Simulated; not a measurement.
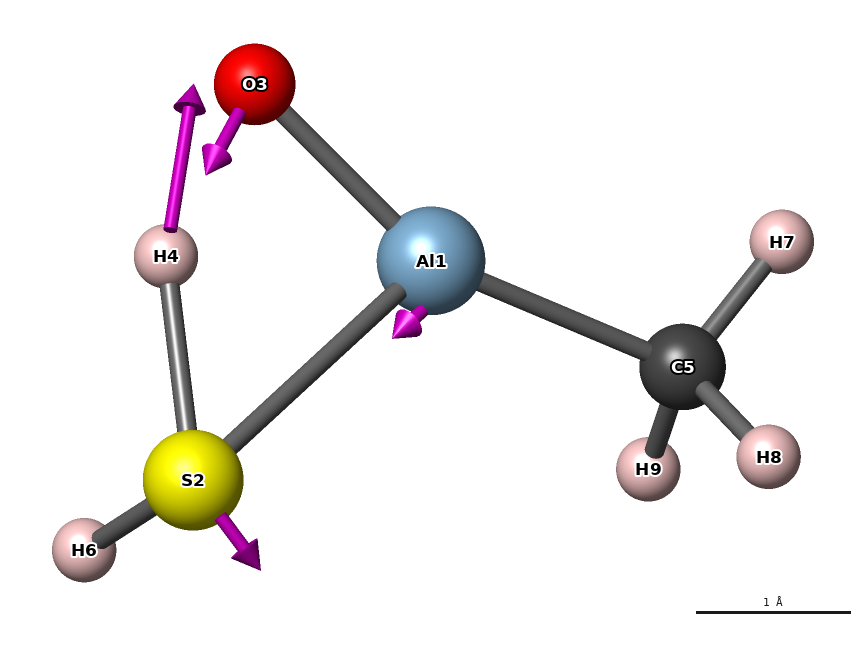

Arrows show the forces on the atoms, 0.6 Å of arrow for 1 eV/Å; forces under a tenth of the largest aren't drawn. Level of theory: PBE0-D4/def2-SVP.

On which atom is the force largest, and how large is it?

Answer. On H4: 1.76 eV/Å.

Which bond do the forces act along most?

Answer. S2–H4, now 1.518 Å: the forces push its atoms apart, so a first step downhill lengthens it.

List the force components in the frame of the picture (x right, y up, z towards the viewer), in eV/Å.

```tsv
atom	Fx	Fy	Fz
Al1	−0.33	−0.31	0.31
S2	0.44	−0.59	−0.08
O3	−0.37	−0.69	0.47
H4	0.26	1.59	−0.70
C5	0.00	0.00	0.00
H6	0.00	0.00	0.00
H7	0.00	0.00	0.00
H8	0.00	0.00	0.00
H9	0.00	0.00	0.00
```

The PBE0-D4/def2-SVP run behind this (9 atoms in its input) took 36 s on 4 threads of Arm Neoverse V1. The host was shared with other jobs. The program was a development build.
